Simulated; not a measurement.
# Single-point calculation, with input and output: TiSi5

The run: single-point calculation of TiSi5 (disordered cell, 24 atoms in the cell). Method and program: DFT PBE, scalar-relativistic, plane waves, PAW, no spin polarisation.

It belongs to a series of runs on one base structure; here: last frame at 1810 K on a finer mesh. Figures and captions count atoms from 1; the log counts them from 0 in places.

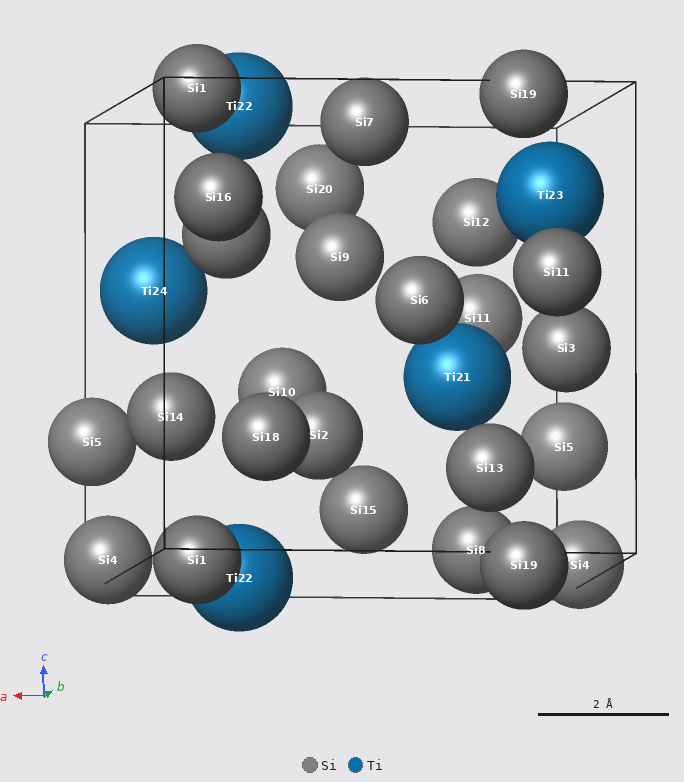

Figure 1. The structure as given in the input (spheres-only view of the cell of the calculation, seen at an oblique angle; atoms are numbered from 1 in the order of the input). An atom can appear more than once, as a periodic image.

### Results in brief

| quantity | value |
| --- | --- |
| outcome | converged |
| electrons treated | 128 |
| free energy | −22707.6941 eV |
| Fermi energy | 9.927 eV |
| gap on the k-point mesh | none (metallic) |
| pressure | 4.15 GPa |
| largest force (length of the vector) | 3.254 eV/Å |
| hardware | 2 threads of Intel Xeon @ 2.70GHz, 189 GiB of memory available, shared host |
| wall time | 37 s (CPU time 72 s) |
| peak memory | 0.94 GiB |

### Input
```yaml
crystal:
  lattice:
    - [7.379288, -0.007348, -0.027063]
    - [-0.007348, 7.174087, -0.020073]
    - [-0.027063, -0.020073, 7.313999]
  atoms:
    - { symbol: Si, position: [0.8878779358, 0.7458516481, 0.0026488322] }
    - { symbol: Si, position: [0.5856638068, 0.4826368215, 0.2952284867] }
    - { symbol: Si, position: [0.102680824, 0.7347463677, 0.4605449442] }
    - { symbol: Si, position: [0.9812177752, 0.1763759363, 0.0572448189] }
    - { symbol: Si, position: [0.9909782466, 0.0336074056, 0.321432456] }
    - { symbol: Si, position: [0.4196981417, 0.7708417113, 0.5554857279] }
    - { symbol: Si, position: [0.5237930524, 0.6956410228, 0.9399236464] }
    - { symbol: Si, position: [0.2439934329, 0.4329730151, 0.0613319542] }
    - { symbol: Si, position: [0.5283822786, 0.4089289386, 0.6817289911] }
    - { symbol: Si, position: [0.593557311, 0.0688494604, 0.4278711156] }
    - { symbol: Si, position: [0.1719348772, 0.0299955536, 0.5920516516] }
    - { symbol: Si, position: [0.2225040042, 0.3166073214, 0.7668936856] }
    - { symbol: Si, position: [0.2621651868, 0.7206468424, 0.2065015355] }
    - { symbol: Si, position: [0.8992681051, 0.4841898574, 0.3320314739] }
    - { symbol: Si, position: [0.4473768069, 0.226145768, 0.1644213035] }
    - { symbol: Si, position: [0.8736930888, 0.9341508088, 0.7537578142] }
    - { symbol: Si, position: [0.8034787941, 0.614193888, 0.7065225554] }
    - { symbol: Si, position: [0.7562992141, 0.8345296373, 0.25654218] }
    - { symbol: Si, position: [0.2302646287, 0.9573563115, 0.9763585673] }
    - { symbol: Si, position: [0.5124057371, 0.0629417711, 0.8606620448] }
    - { symbol: Ti, position: [0.2898120717, 0.4706824391, 0.4231540771] }
    - { symbol: Ti, position: [0.7409130673, 0.4006698593, 0.9999868445] }
    - { symbol: Ti, position: [0.1279972812, 0.6790454236, 0.7892634631] }
    - { symbol: Ti, position: [0.8991678142, 0.2647809824, 0.6205315218] }
basis:
  ecutwfc: 420
kpoints:
  mp_grid: { grid: [3, 3, 3] }
hamiltonian:
  xc: pbe
scf:
  occupations: { method: fermi_dirac, width: 0.156 }
output:
  forces: true
  stress: true
  eigenvalues: true
  populations: true
  write_density: true
  write_potential: true
  elf: true
  volumetric_format: npy
```

Launch command:
```bash
dft run input.yaml --threads 2 --pin off --max-ram 5120MiB --backend cpu --events-out ev --progress --plain --runs-dir out
```

### Output
```
band count auto-derived: 90 (N_el = 128.0; filled up to band 64; 88 by the electrons, moments and atoms)
Engine: dft, x86_64-unknown-linux-gnu
Pseudopotentials: kind: paw
Pseudopotential: Si, paw, valence charge 4, recommended cutoff 420 eV (normal), Si.paw
Pseudopotential: Ti, paw, valence charge 12, recommended cutoff 420 eV (normal), Ti.paw
Functional definition: PBE
  parameter kappa = 0.804
  parameter beta = 0.06672455060314922
  exchange = pbe_x(kappa = kappa, mu = beta*pi^2/3)
  correlation = pbe_c(beta = beta)
Crystal: 24 atoms, lattice volume = 387.192 Å³
Basis set: ecut = 420 eV, 7547 PW (Γ), exchange–correlation on 100×96×100 points (8 copies of the dense FFT grid, shifted against one another)
Bands: 90, of which v1, the nominal top of the filled ones, is band 64 counted from 1 (63 counted from 0)
Symmetry: 1 space group operations
Space group: P1 (ITA 1), of the structure as read, at distance tolerance 7.3e-5 Å
k-points: 14 of 27 (time reversal used)
Non-local potential: Si, projectors of the file, l = 0: 2, l = 1: 2, l = 2: 2
Non-local potential: Ti, projectors of the file, l = 0: 3, l = 1: 2, l = 2: 3, l = 3: 1
PAW form: soft (Blöchl's): semilocal exchange-correlation on the pseudo side does not see the compensation charge
PAW one-centre angular grid: Si, 110 points (default); XC on 64 Gauss nodes
PAW one-centre angular grid: Ti, 590 points (default); XC on 64 Gauss nodes
Initial density: superposition of atomic densities (neutral atoms: chi_scale 0, normalization atom), corrected by the library's trained network
Initial wavefunctions: pseudopotential atomic-orbital guess
Functional: x = pbe(κ = 0.804, μ = 0.2195149727645171), c = pbe(β = 0.06672455060314922)
SCF iter   1: F=—  HF=-22707.709028 eV  |F-HF|=—  |Δ(HF+E_count)|=         —  Δρ=4.74e-3  dr2=1.56e-1  ethr=1.77e-3  ⟨swp⟩=6.3  Hψ=5839  notcnv=0
preconditioner: auto → Kerker (q_TF=auto, 2.269 Å⁻¹)  [metal: Δε(μ)=0.044 eV  Ē_g=6.725 eV  σ=0.156 eV  W_gap=0.07  n_scr=80 (ndim 8)  ℏωp=18.5 eV  f_vac=0.000  D(μ)=12.63/eV (n_scr^D=84)]
SCF iter   2: F=—  HF=-22707.698912 eV  |F-HF|=—  |Δ(HF+E_count)|=   1.01e-2  Δρ=2.65e-3  dr2=5.26e-2  ethr=1.22e-4  ⟨swp⟩=1.0  Hψ=1456  notcnv=0
SCF iter   3: F=—  HF=-22707.694475 eV  |F-HF|=—  |Δ(HF+E_count)|=   4.44e-3  Δρ=4.72e-4  dr2=1.44e-3  ethr=4.11e-5  ⟨swp⟩=2.8  Hψ=1739  notcnv=0
SCF iter   4: F=—  HF=-22707.694381 eV  |F-HF|=—  |Δ(HF+E_count)|=   9.48e-5  Δρ=1.65e-4  dr2=1.90e-4  ethr=1.12e-6  ⟨swp⟩=2.1  Hψ=2051  notcnv=0
SCF iter   5: F=—  HF=-22707.694365 eV  |F-HF|=—  |Δ(HF+E_count)|=   1.54e-5  Δρ=3.31e-5  dr2=6.84e-6  ethr=1.48e-7  ⟨swp⟩=2.1  Hψ=1883  notcnv=0
SCF iter   6: F=—  HF=-22707.694075 eV  |F-HF|=—  |Δ(HF+E_count)|=   2.90e-4  Δρ=1.32e-5  dr2=1.31e-6  ethr=5.35e-9  ⟨swp⟩=2.4  Hψ=2201  notcnv=0
SCF iter   7: F=-22707.694075 eV  HF=-22707.694075 eV  |F-HF|=1.12e-8  |Δ(HF+E_count)|=   1.11e-8  Δρ=2.48e-6  dr2=3.68e-8  ethr=7.81e-11  ⟨swp⟩=10.1  Hψ=9329  notcnv=0
SCF 1 converged in 7 iterations: F = -22707.694075 eV  dr2 = 3.68e-8
  greatest PAW one-centre occupation: 0.999 electrons in one spin orbital (limit 2), on the Ti atom at site 21 (counted from 0), in its partial waves of l = 0
SCF converged after 7 iterations
Free energy (F): -22707.694075 eV
Harris-Foulkes:  -22707.694075 eV  (|F-HF|=1.12e-8)
Internal energy: -22706.663837 eV  (E = F + TS)
E sigma→0 (E₀):  -22707.178956 eV
Entropy (-TS):   -1.030238 eV (-42.927 meV/atom)
Fermi energy:    9.927249 eV
--- Per-component energies (eV) ---
  E_band       = -453.141284
  E_kinetic    = 1922.622772
  E_local      = -5698.680108  (includes V_loc(G=0)·N_el)
  E_nonlocal   = 552.535660
  E_hartree    = 2472.492562
  E_xc         = -1509.393202
  E_vxc        = -1443.476532  (∫ρ·V_xc dr)
  E_paw        = -14442.227508  (= ΣΔE_a)
  E_vpaw       = -731.130337  (= ΣTr[D̂ρ^β])
  E_aug_tail   = 0.000625  (compensation charges beyond the density's cutoff)
  E_ewald      = -6004.014637
  E_smearing   = -1.030238  (= −TS)
  E_closure    = -0.000000  (closes the sum)
  Σ components = -22707.694075   (vs F -22707.694075, Δ=0.00e0)
--- Forces (eV/Å), atoms counted from 1 ---
  atom   1  Si     0.17841674    -0.91176006     0.70526030
  atom   2  Si     0.73390865     1.33466566    -0.01027853
  atom   3  Si    -3.15717773     0.68597164     0.38945549
  atom   4  Si     1.14913667     0.49507480    -1.85718319
  atom   5  Si     0.17734384     0.26149010     2.13363268
  atom   6  Si     1.32671043     0.66348126     0.83523101
  atom   7  Si    -0.14655382     0.07675542    -0.23004912
  atom   8  Si    -1.57047704     0.15212238    -0.12574681
  atom   9  Si     0.69162613    -0.39656278     0.07858097
  atom  10  Si    -0.10892245    -0.03794848     0.56251666
  atom  11  Si     0.32039980    -0.01630584     0.85545283
  atom  12  Si    -0.07540265    -0.34603833    -0.72662454
  atom  13  Si     1.43763565     1.50808719    -2.44571895
  atom  14  Si     0.45394622    -0.30624343    -0.21749227
  atom  15  Si     1.16207244    -1.75692834     0.20097692
  atom  16  Si    -0.43375736     1.29141669    -0.78212415
  atom  17  Si    -0.85361159    -0.40567915    -1.22212401
  atom  18  Si    -1.20250978    -1.01441584     1.59546123
  atom  19  Si    -0.30092112     0.52594769     0.79202330
  atom  20  Si     0.73447662     0.56713070    -0.08493906
  atom  21  Ti    -0.79626272    -1.61808978     1.17488931
  atom  22  Ti    -0.98647535     0.30059551    -1.08271776
  atom  23  Ti     1.75288011    -1.05695541    -0.20078758
  atom  24  Ti    -0.48651467     0.00419807    -0.33772070
  max |Σ_I F_I| component: 3.30e-5 eV/Å
--- Stress (GPa, compression-positive) ---
        4.359877      -0.399919      -1.916631
       -0.399920       1.842707       2.375578
       -1.916631       2.375578       6.244374
  P = ⅓ Tr σ = 4.1490 GPa (41.490 kbar)
--- Band table (eV; the first three rows and the last of 14) ---
  k-point 0: bands = ["-47.0156", "-46.8799", "-46.6709", "-46.6509", "-23.3633", "-23.2936", "-23.2649", "-23.2514", "-23.1942", "-23.1101", "-23.1026", "-23.0578", "-23.0445", "-23.0003", "-22.9759", "-22.9430", "-3.3176", "-1.5002", "-1.3131", "-0.8708", "-0.6751", "-0.2710", "0.2343", "0.7579", "1.2394", "1.4347", "1.8104", "1.8145", "2.1602", "2.3436", "2.9012", "3.0806", "3.6659", "3.7923", "4.1392", "4.4037", "4.6564", "4.9995", "5.2301", "5.3810", "5.5540", "5.9984", "6.0541", "6.6262", "7.0291", "7.1595", "7.3685", "7.4885", "7.6431", "8.0341", "8.1604", "8.2121", "8.4061", "8.5098", "8.5775", "8.9075", "8.9672", "9.1145", "9.1776", "9.4558", "9.4876", "9.6825", "9.6910", "9.8532", "9.9617", "10.1759", "10.3429", "10.4472", "10.5859", "10.6829", "10.8001", "11.0554", "11.1174", "11.2679", "11.3307", "11.4611", "11.6291", "11.6921", "11.8058", "11.8456", "11.9186", "12.0428", "12.1780", "12.1980", "12.3854", "12.4488", "12.5775", "12.8415", "12.9426", "13.0025"]
  k-point 1: bands = ["-47.0156", "-46.8799", "-46.6709", "-46.6509", "-23.3633", "-23.2936", "-23.2646", "-23.2514", "-23.1942", "-23.1103", "-23.1026", "-23.0576", "-23.0446", "-23.0001", "-22.9759", "-22.9432", "-3.0497", "-2.2237", "-1.3089", "-0.7669", "-0.4256", "0.1339", "0.2251", "0.4934", "0.8150", "1.2082", "1.7125", "2.1099", "2.4513", "2.6799", "3.0064", "3.1637", "3.4146", "3.7559", "4.2311", "4.5720", "4.6736", "4.9693", "5.2051", "5.6597", "6.0294", "6.3327", "6.4208", "6.6380", "6.7927", "6.8895", "7.1284", "7.3631", "7.4794", "7.6259", "7.7969", "7.8642", "8.1752", "8.3619", "8.4626", "8.6745", "8.8372", "8.9503", "9.0493", "9.1984", "9.4900", "9.5522", "9.6898", "9.7952", "9.9381", "10.0705", "10.3205", "10.3999", "10.5237", "10.7239", "10.8140", "11.0069", "11.0535", "11.2714", "11.3328", "11.4151", "11.5331", "11.6947", "11.8548", "11.9594", "12.1140", "12.2209", "12.3076", "12.3768", "12.5588", "12.6815", "12.8317", "13.0095", "13.0891", "13.2396"]
  k-point 2: bands = ["-47.0156", "-46.8799", "-46.6709", "-46.6509", "-23.3633", "-23.2936", "-23.2649", "-23.2514", "-23.1942", "-23.1101", "-23.1026", "-23.0578", "-23.0445", "-23.0003", "-22.9759", "-22.9430", "-3.1104", "-2.0476", "-1.2908", "-0.6719", "-0.5059", "-0.1551", "0.2346", "0.4136", "0.7298", "1.3726", "1.7450", "2.0184", "2.3001", "2.7615", "3.0081", "3.1865", "3.5118", "3.9572", "4.3584", "4.6386", "4.9783", "5.0373", "5.3222", "5.3959", "5.9676", "6.1612", "6.4995", "6.6227", "6.7450", "6.8448", "7.0150", "7.2460", "7.4009", "7.5648", "7.7215", "8.0393", "8.2174", "8.2978", "8.4960", "8.6994", "8.7990", "8.8499", "9.1236", "9.2042", "9.3879", "9.5571", "9.6470", "9.8755", "9.9509", "10.0763", "10.3477", "10.4950", "10.5409", "10.7938", "10.8700", "10.9458", "11.1847", "11.2514", "11.3237", "11.4352", "11.5615", "11.6875", "11.8191", "11.8734", "12.1110", "12.1935", "12.2490", "12.3724", "12.4284", "12.5775", "12.6646", "12.8047", "12.9809", "13.1267"]
  k-point 13: bands = ["-47.0156", "-46.8799", "-46.6709", "-46.6509", "-23.3633", "-23.2936", "-23.2646", "-23.2514", "-23.1942", "-23.1103", "-23.1026", "-23.0576", "-23.0446", "-23.0001", "-22.9759", "-22.9432", "-2.6638", "-2.0927", "-1.6124", "-1.3780", "-0.6078", "-0.3747", "-0.1351", "0.6441", "1.3011", "1.6742", "2.0485", "2.2691", "2.5280", "2.9469", "3.2072", "3.4034", "3.6269", "3.9468", "4.3755", "4.8321", "4.9338", "5.0915", "5.4554", "5.5493", "5.6486", "6.0180", "6.0652", "6.3129", "6.4128", "6.6867", "6.8143", "7.0221", "7.1660", "7.4018", "7.5112", "7.7531", "7.9993", "8.1456", "8.3779", "8.4909", "8.6756", "8.8782", "9.0029", "9.1618", "9.3363", "9.5117", "9.6899", "9.9532", "10.1167", "10.1876", "10.3137", "10.4523", "10.6038", "10.7641", "10.8911", "11.0223", "11.1809", "11.2083", "11.3580", "11.5224", "11.6613", "11.7383", "11.8407", "12.0270", "12.0603", "12.2392", "12.4026", "12.4960", "12.6080", "12.8426", "12.9622", "13.0647", "13.2156", "13.3368"]
--- Löwdin populations: 24 sites ---
  site symbol       q [e]
     0     Si      3.9935
     1     Si      3.9334
     2     Si      3.9261
     3     Si      4.1155
     4     Si      3.9254
     5     Si      3.9804
     6     Si      3.9956
     7     Si      3.9825
     8     Si      4.0495
     9     Si      4.0023
    10     Si      3.9441
    11     Si      4.1142
    12     Si      3.9138
    13     Si      4.1364
    14     Si      4.0432
    15     Si      4.0000
    16     Si      4.0620
    17     Si      3.9269
    18     Si      3.9500
    19     Si      3.9599
    20     Ti     11.6223
    21     Ti     11.4852
    22     Ti     11.5942
    23     Ti     11.4825
  spilling = 0.014541 (of n_electrons = 128.000000)
```

### File populations.tsv
```
# site	symbol	l	j	q
# orbitals = lowdin
# n_electrons = 128.000000
# spilling = 0.014541
0	Si	0_3S	-	1.232331
0	Si	1_3P	-	2.761218
1	Si	0_3S	-	1.301382
1	Si	1_3P	-	2.631985
2	Si	0_3S	-	1.209589
2	Si	1_3P	-	2.716546
3	Si	0_3S	-	1.341377
3	Si	1_3P	-	2.774167
4	Si	0_3S	-	1.244728
4	Si	1_3P	-	2.680660
5	Si	0_3S	-	1.436263
5	Si	1_3P	-	2.544158
6	Si	0_3S	-	1.484415
6	Si	1_3P	-	2.511151
7	Si	0_3S	-	1.215651
7	Si	1_3P	-	2.766856
8	Si	0_3S	-	1.381037
8	Si	1_3P	-	2.668427
9	Si	0_3S	-	1.486217
9	Si	1_3P	-	2.516071
10	Si	0_3S	-	1.289526
10	Si	1_3P	-	2.654553
11	Si	0_3S	-	1.282860
11	Si	1_3P	-	2.831364
12	Si	0_3S	-	1.244475
12	Si	1_3P	-	2.669284
13	Si	0_3S	-	1.377255
13	Si	1_3P	-	2.759150
14	Si	0_3S	-	1.253485
14	Si	1_3P	-	2.789713
15	Si	0_3S	-	1.331611
15	Si	1_3P	-	2.668369
16	Si	0_3S	-	1.322233
16	Si	1_3P	-	2.739741
17	Si	0_3S	-	1.325044
17	Si	1_3P	-	2.601847
18	Si	0_3S	-	1.352800
18	Si	1_3P	-	2.597151
19	Si	0_3S	-	1.523350
19	Si	1_3P	-	2.436576
20	Ti	0_3S	-	1.883603
20	Ti	0_4S	-	0.486064
20	Ti	1_3P	-	5.977535
20	Ti	2_3D	-	3.275057
21	Ti	0_3S	-	1.899107
21	Ti	0_4S	-	0.522942
21	Ti	1_3P	-	5.983708
21	Ti	2_3D	-	3.079451
22	Ti	0_3S	-	1.883906
22	Ti	0_4S	-	0.510270
22	Ti	1_3P	-	5.980174
22	Ti	2_3D	-	3.219804
23	Ti	0_3S	-	1.910020
23	Ti	0_4S	-	0.532506
23	Ti	1_3P	-	5.985920
23	Ti	2_3D	-	3.054035
```

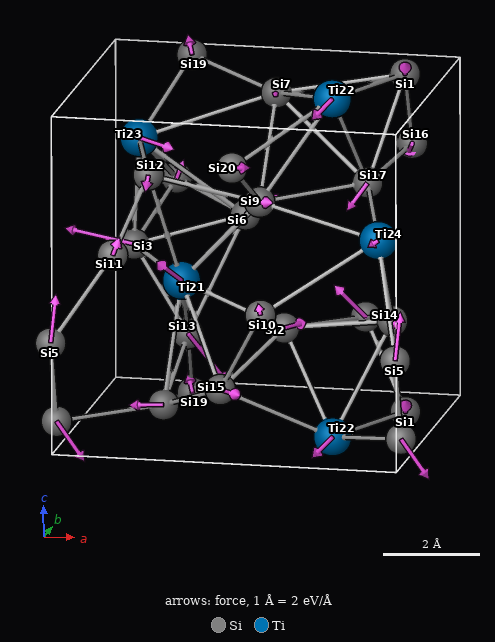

Figure 2. Forces on the atoms as pink arrows (ball-and-stick view of the cell of the calculation, seen slightly off an axis; atoms are numbered from 1 in the order of the input). The largest act on Si3 (3.25 eV/Å); Si13 (3.21 eV/Å); Si4, Si18 (2.24 eV/Å); Si5 (2.16 eV/Å), among others. The geometry is not a stationary point of this energy.

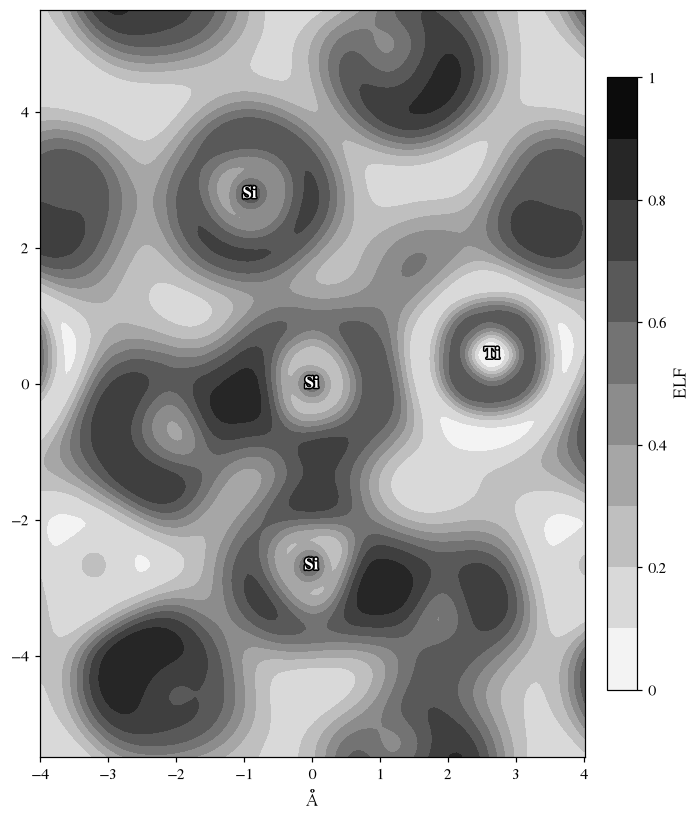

Figure 3. ELF on the (11̄0) plane of the calculation cell. The section cuts through Si and Ti sites. The strong features right at Ti lie inside the PAW spheres (semicore, d or f shells) and say nothing about bonding. In a PAW calculation such maps are meaningful between the atoms, not at the nuclei.
